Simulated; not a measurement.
# N on Ru(0001): the work function

The potential energy of an electron, averaged over planes parallel to the surface, for a clean slab of Ru(0001) and one with N on its upper face (PBE). Zero is each slab's Fermi level.

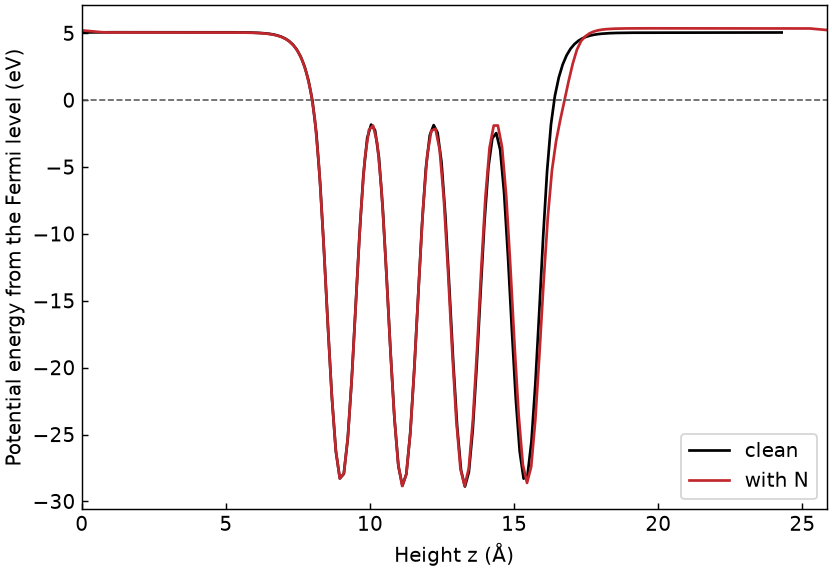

There is one N atom to 25.3 Å² of surface. N raises the work function of the covered face from 5.05 to 5.37 eV; the bare lower face of the same slab stays at 5.06 eV. A rise means that the layer carries a dipole with its negative end outwards, of 0.05 e Å for each adsorbate. The slopes at the cell's edges are the counter-step of the dipole correction.

Unless a measurement is named, the values are calculated.

Run times and hardware (PBE, cutoff 420 eV), all on 4 threads of Arm Neoverse V1, shared host:

| run | formula | atoms | k-mesh | wall time |
| --- | --- | --- | --- | --- |
| relaxation of atoms | Ru | 4 | 12×12×1 | 9.7 s |
| relaxation of atoms and DOS | Ru16N | 17 | 6×6×1 | 2.8 min |
